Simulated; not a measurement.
AlSiH4O2 and related structures: several calculations on one system

Part 1: Relaxation

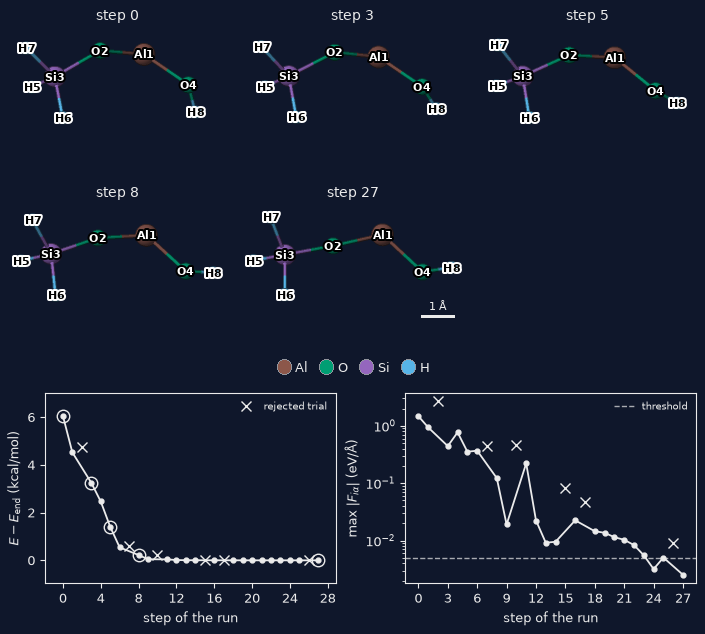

Frames of a relaxation of AlSiH₄O₂ (multiplicity 2), marked on the history of the run. The picture is a ball-and-stick view, seen at a tilt.

Computed with UKS PBE0-D4/def2-TZVP.

Input
```yaml
crystal:
  periodic: [false, false, false]
  atoms:
    - {symbol: Al, position_ang: [-1.506933, -0.057652, 0.164386]}
    - {symbol: O, position_ang: [0.083460, -0.414312, -0.517360]}
    - {symbol: Si, position_ang: [0.676942, -1.102447, -1.875812]}
    - {symbol: O, position_ang: [-2.184708, 1.496880, -0.169495]}
    - {symbol: H, position_ang: [-0.074080, -2.335151, -2.238444]}
    - {symbol: H, position_ang: [0.627560, -0.165205, -3.030118]}
    - {symbol: H, position_ang: [2.100076, -1.469031, -1.628929]}
    - {symbol: H, position_ang: [-2.930612, 1.614911, -0.754092]}
basis:
  gaussian: {orbitals: def2-TZVP}
magnetization: {spin_polarized: true, initial_magnetization: 1}
hamiltonian: {xc: pbe0, dispersion: d4}
relax: {f_tol: 0.005, max_steps: 200}
```

Launched with:
```bash
dft run in.yaml --threads 4 --pin off --events-out ev --progress --plain --max-ram 46080MiB --backend cuda --devices 0, --max-vram 37GiB
```

### What happens along the run?

After 21 accepted moves (27 points after the start) the energy has fallen by 6.06 kcal/mol. Largest force component: 1.5 eV/Å at the start, 0.0025 eV/Å at the end. The line search rejected the trial steps at points 2, 7, 10, 15, 17, 26 of the run, counted from 0. The forces were under the threshold at step 24 (counted from 0), but the run went on from there. H8 moves most after the best rigid fit: 0.93 Å. By element the largest moves are H 0.93 Å, O 0.65 Å, Al 0.24 Å, Si 0.16 Å. Near-neighbour distances that change, for instance: Al1–O2 1.767 → 1.680 Å, Al1–O4 1.728 → 1.699 Å, O2–Si3 1.634 → 1.625 Å. Among the angles between lasting bonds that change: Al1–O2–Si3 137.1° → 177.8°. Among other motions, groups turn about Al1–O4 by about 70°. From step 0 to 3: H8 moves most (0.23 Å), energy −2.80 kcal/mol. From step 3 to 5: H8 moves most (0.25 Å), energy −1.84 kcal/mol. From step 5 to 8: H8 moves most (0.30 Å), energy −1.19 kcal/mol. From step 8 to 27: O2 moves most (0.24 Å), energy −0.22 kcal/mol.

| step | E − E(0), kcal/mol | largest force component, eV/Å | note |
| --- | --- | --- | --- |
| 0 | 0.00 | 1.4714 |  |
| 1 | -1.53 | 0.9378 |  |
| 2 | -1.29 | 2.6615 | rejected |
| 3 | -2.80 | 0.4430 |  |
| 4 | -3.59 | 0.7690 |  |
| 5 | -4.65 | 0.3534 |  |
| 6 | -5.51 | 0.3682 |  |
| 7 | -5.47 | 0.4515 | rejected |
| 8 | -5.83 | 0.1225 |  |
| 9 | -6.01 | 0.0190 |  |
| 10 | -5.81 | 0.4633 | rejected |
| 11 | -6.01 | 0.2215 |  |
| 12 | -6.04 | 0.0223 |  |
| 13 | -6.05 | 0.0091 |  |
| 14 | -6.05 | 0.0095 |  |
| 15 | -6.04 | 0.0831 | rejected |
| 16 | -6.05 | 0.0225 |  |
| 17 | -6.05 | 0.0467 | rejected |
| 18 | -6.05 | 0.0145 |  |
| 19 | -6.05 | 0.0136 |  |
| 20 | -6.05 | 0.0114 |  |
| 21 | -6.05 | 0.0103 |  |
| 22 | -6.05 | 0.0083 |  |
| 23 | -6.05 | 0.0055 |  |
| 24 | -6.05 | 0.0032 |  |
| 25 | -6.06 | 0.0050 |  |
| 26 | -6.06 | 0.0091 | rejected |
| 27 | -6.06 | 0.0025 |  |

Part 2: Relaxation

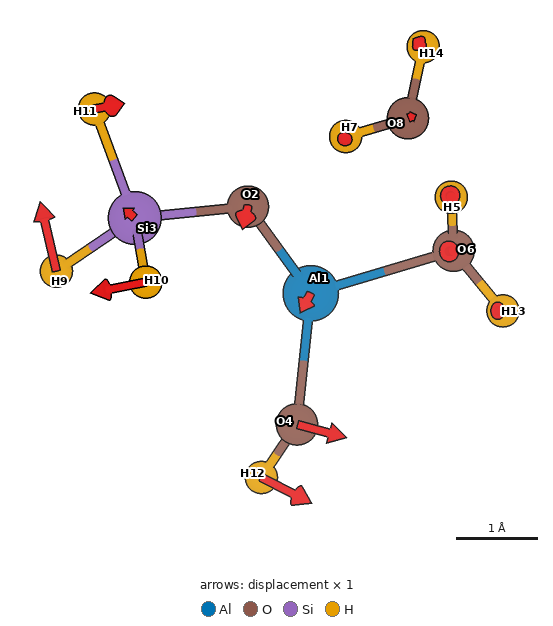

This is a relaxation of AlSiH$_{8}$O$_{4}$ (multiplicity 2) (started from a transition state, displaced along its imaginary mode). The starting structure is drawn; red arrows show the displacements, at their true length. The two geometries are superimposed by the best rigid fit.

A ball-and-stick model, seen at a tilt.

All numbers below come from UKS PBE0-D4/def2-TZVP. Settings: force threshold 0.005 eV/Å; at most 200 steps.

Atoms of which element are displaced furthest, and by how much?

Hydrogen: up to 0.91 Å, against 0.65 Å for oxygen.

What happened in the run?

The energy falls by 117.5 kJ/mol in 34 geometry steps. The largest force component goes from 9.2 to 0.002 eV/Å. The largest move after the best rigid fit is that of H9, 0.91 Å. Largest moves by element: H 0.91 Å, O 0.65 Å, Al 0.30 Å, Si 0.20 Å. Near-neighbour distances that change, for instance: H5–O8 1.411 → 1.583 Å, H7–O8 0.833 → 0.983 Å, H5–O6 0.942 → 1.008 Å, Al1–O2 1.735 → 1.767 Å. Bond angles that change, for instance: O4–Al1–O6 105.3° → 91.7°, H5–O6–H13 118.8° → 109.3°, O2–Al1–O4 108.8° → 117.4°. Among other motions, groups turn about Al1–O2 by about 45°.

Part 3: Reaction

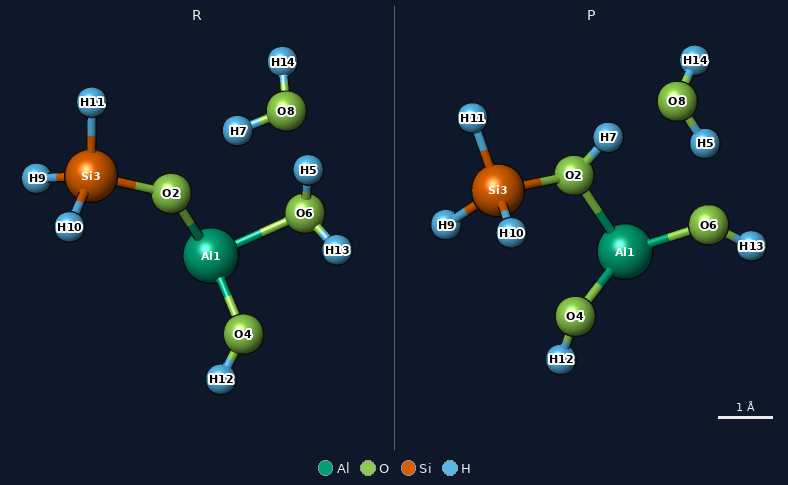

Reactant (R) and product (P) of one elementary step of AlSiH8O4 (multiplicity 2). A ball-and-stick model, seen from a free direction.

Stationary points at PBE0-D4/def2-TZVP, single-point energies with CCSD(T)/CBS, PBE-D4, CCSD(T), wB97M-V (def2-TZVPP where no basis is named). The energies are electronic, without zero-point or thermal terms, and both ends are the minima reached downhill from the saddle, with any fragments still in contact. CCSD(T)/CBS stands for a frozen-core estimate: MP2 correlation extrapolated from def2-TZVPP and def2-QZVPP, CCSD(T) minus MP2 from the smaller set.

R:
```xyz
14

Al   -1.5057   -0.0531    0.1766
O     0.0789   -0.4213   -0.5124
Si    0.6610   -1.1284   -1.8661
O    -2.1837    1.4980   -0.1728
H     0.1327    0.5201    1.9667
O    -0.8731    0.5472    1.8984
H     1.3600    0.0186    0.6629
O     1.6481    0.3487    1.5428
H    -0.0946   -2.3646   -2.2065
H     0.6042   -0.2065   -3.0323
H     2.0854   -1.4939   -1.6251
H    -2.9339    1.6094   -0.7532
H    -1.1739    1.4615    1.9856
H     2.1946   -0.3358    1.9354
```

P:
```xyz
14

Al   -1.4840    0.0880    0.5398
O     0.1279   -0.7092   -0.1027
Si    0.4392   -0.8577   -1.7603
O    -1.9046    0.6899   -1.0291
H     0.9865    0.7399    1.8441
O    -0.6482    1.1369    1.6885
H     0.9138   -0.4929    0.5079
O     1.7841    0.2182    1.5638
H    -0.6551   -1.6471   -2.3569
H     0.6214    0.4564   -2.4076
H     1.7111   -1.6228   -1.8282
H    -2.8083    0.6893   -1.3388
H    -1.1569    1.5996    2.3534
H     2.0732   -0.2886    2.3259
```

Question: Predict the saddle point between them and the barrier.

Answer: From R over the saddle to P, bonds form: O2–H7 (1.79 → 1.24 → 1.02 Å), H5–O8 (1.58 → 1.11 → 0.99 Å). Bonds break: H5–O6 (1.01 → 1.33 → 1.69 Å), H7–O8 (0.98 → 1.17 → 1.54 Å). The saddle has one imaginary mode, 784i cm⁻¹. With CCSD(T)/CBS the barrier is 10.3 kcal/mol from R and 6.2 kcal/mol from P, and P lies 4.1 kcal/mol above R.

```tsv
level	barrier from R (kcal/mol)	barrier from P (kcal/mol)	P less R (kcal/mol)
CCSD(T)/CBS	10.3	6.2	4.1
PBE-D4	5.5	2.1	3.3
CCSD(T)	9.9	5.6	4.3
wB97M-V	9.7	6.1	3.7
```

Against CCSD(T)/CBS, CCSD(T) comes closest on the barrier from R (−0.4 kcal/mol) and PBE-D4 misses most (−4.9 kcal/mol).

Saddle geometry:

```xyz
14

Al   -1.4208   -0.1209    0.4823
O     0.2308   -0.6315   -0.2005
Si    0.5903   -0.9602   -1.7867
O    -2.0808    1.0069   -0.6442
H     0.6129    0.6889    1.8380
O    -0.7106    0.8059    1.8815
H     1.0889   -0.2148    0.5870
O     1.6025    0.3517    1.4764
H    -0.5798   -1.6205   -2.4140
H     0.9334    0.2801   -2.5237
H     1.7590   -1.8778   -1.8097
H    -2.9487    0.8694   -1.0201
H    -1.0687    1.6845    2.0267
H     1.9916   -0.2616    2.1070
```

The saddle point in the same view, with dashed sticks for the bonds that form or break:

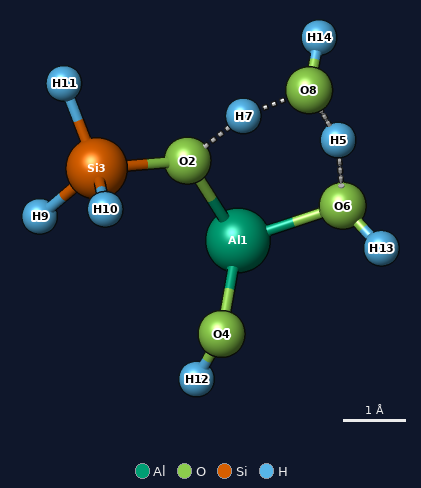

Wall times, where recorded: PBE-D4/def2-TZVPP (3 runs, 14 atoms), 1.8 to 2.8 s each; wB97M-V/def2-TZVPP (3 runs, 14 atoms), 4 to 7.5 s each; CCSD(T)/def2-TZVPP (3 runs, 14 atoms), 18 to 30 s each; PBE0-D4/def2-TZVP relaxation (8 atoms), 42 s; PBE0-D4/def2-TZVP (14 atoms), 42 s; PBE0-D4/def2-TZVP vibrational analysis (3 runs, 14 atoms), 63 s to 3 min each. They ran on one NVIDIA H100 GPU, with 4 threads of AMD EPYC 7R13. This isn't a like-for-like benchmark. The hosts and some GPUs were shared, so the times are rough. The program was a development build.
